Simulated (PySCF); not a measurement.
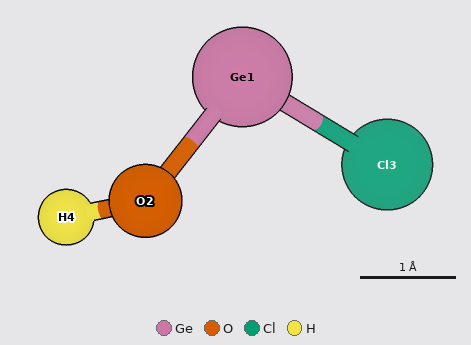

The starting structure (ball-and-stick view, seen at a tilt; atoms are numbered from 1 in the order of the input). Sticks mark near contacts. Bond lengths as drawn: Cl–Ge 2.19 Å, Ge–O 1.83 Å and H–O 0.93 Å.

GeHClO: geometry relaxation

System: GeHClO, multiplicity 3.
Method: PBE0-D3(BJ)/def2-SVP geometry optimisation, gas phase (PySCF 2.14.0).

**Log**
```
step   0  E = -2612.03501192  max force = 0.031912
step   1  E = -2612.03829997  max force = 0.007507
step   2  E = -2612.03855481  max force = 0.000985
step   3  E = -2612.03858683  max force = 0.000544
step   4  E = -2612.03858763  max force = 0.000141
optimisation converged
```

**Trajectory as extended XYZ (Å, eV, eV/Å), 5 frames, from step=0 to step=4**
```
4
Properties=species:S:1:pos:R:3:forces:R:3 step=0 energy=-71077.09301
Ge    0.4595    0.8633   -0.0944   -0.6607  -0.8101   0.1344
O    -1.0385   -0.0676    0.3958    1.5460   1.0814   1.5650
Cl    2.2026   -0.4594   -0.0205    0.0315   0.1918  -0.0584
H    -1.5959   -0.3665   -0.2911   -0.9168  -0.4631  -1.6410
4
Properties=species:S:1:pos:R:3:forces:R:3 step=1 energy=-71077.18248
Ge    0.4271    0.7339   -0.1084    0.3861   0.1869  -0.1070
O    -1.0793   -0.0277    0.4519   -0.3806  -0.1686   0.0693
Cl    2.2935   -0.4097   -0.0552   -0.0942  -0.0008  -0.0157
H    -1.6135   -0.3266   -0.2986    0.0887  -0.0175   0.0535
4
Properties=species:S:1:pos:R:3:forces:R:3 step=2 energy=-71077.18941
Ge    0.4354    0.7567   -0.0989    0.0208   0.0157  -0.0210
O    -1.0909   -0.0079    0.4536   -0.0252  -0.0107   0.0507
Cl    2.2726   -0.4260   -0.0650   -0.0384  -0.0044  -0.0038
H    -1.5894   -0.3529   -0.2999    0.0428  -0.0006  -0.0258
4
Properties=species:S:1:pos:R:3:forces:R:3 step=3 energy=-71077.19029
Ge    0.4344    0.7682   -0.0948   -0.0180   0.0037  -0.0069
O    -1.0938    0.0031    0.4573    0.0162   0.0036   0.0280
Cl    2.2544   -0.4365   -0.0716   -0.0018  -0.0066   0.0006
H    -1.5673   -0.3650   -0.3012    0.0036  -0.0007  -0.0217
4
Properties=species:S:1:pos:R:3:forces:R:3 step=4 energy=-71077.19031
Ge    0.4332    0.7704   -0.0950   -0.0042   0.0047  -0.0031
O    -1.0932    0.0041    0.4594    0.0042  -0.0020   0.0072
Cl    2.2503   -0.4386   -0.0736    0.0016  -0.0032   0.0000
H    -1.5625   -0.3660   -0.3010   -0.0016   0.0006  -0.0041
```

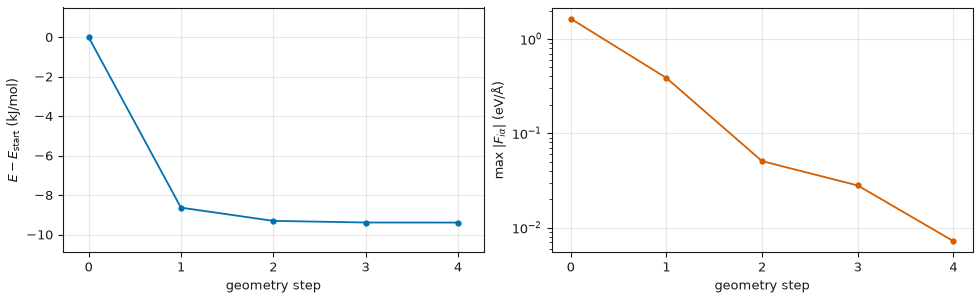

Progress of the relaxation, step by step (steps are counted from 0).

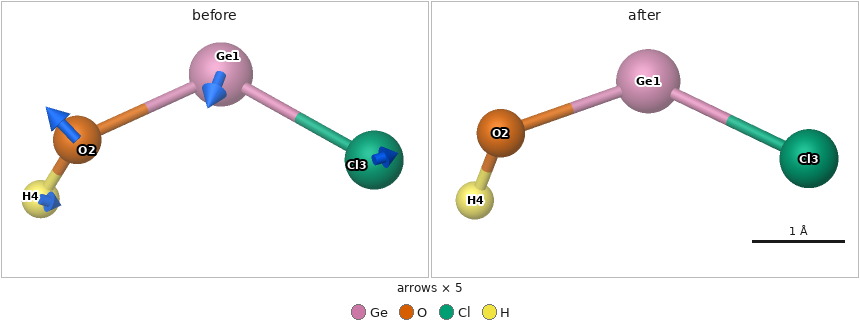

Before (left) and after (right) the relaxation, at one scale (ball-and-stick view, seen at a tilt). The blue arrows give the displacements, magnified 5 times. The largest moves after the best rigid fit, 0.10 Å, are those of Ge1 and O2. By element the largest moves are O 0.10 Å, Ge 0.10 Å, Cl 0.06 Å, H 0.05 Å. Among the contacts that change: Ge1–O2 1.831 → 1.796 Å, O2–H4 0.934 → 0.967 Å, Ge1–Cl3 2.189 → 2.183 Å. Among the angles that change: O2–Ge1–Cl3 109.6° → 117.9°, Ge1–O2–H4 117.0° → 109.5°. Over 4 geometry steps the energy falls by 9.39 kJ/mol. The largest force component goes from 1.6 to 0.0072 eV/Å. (Atoms are counted from 1 in the order of the input.)

The run was set up as follows.

**Input file**
```
{"job": {"xc": "PBE0", "basis": "def2-SVP", "d3": "d3bj", "grid": 2, "kind": "geom", "shake": 0.01}, "charge": 0, "multiplicity": 3}
Ge     0.459523     0.863304    -0.094384
O     -1.038515    -0.067612     0.395836
Cl     2.202639    -0.459369    -0.020486
H     -1.595886    -0.366468    -0.291120
```

The first line tells a small driver script what to run in PySCF; the rest is the geometry in Å.

Launched with:
```bash
OMP_NUM_THREADS=1 python <driver script> task.json out
```

**Key numbers**

```tsv
quantity	value
outcome	converged
total energy	−2612.038588 hartree
⟨S²⟩	2.004
dipole moment	1.94 D
point group	C1
hardware	1 CPU thread, shared host
wall time	28 s
peak memory	0.34 GiB
```

Hardware: one thread of Arm Neoverse N1. The machine was shared with other jobs.
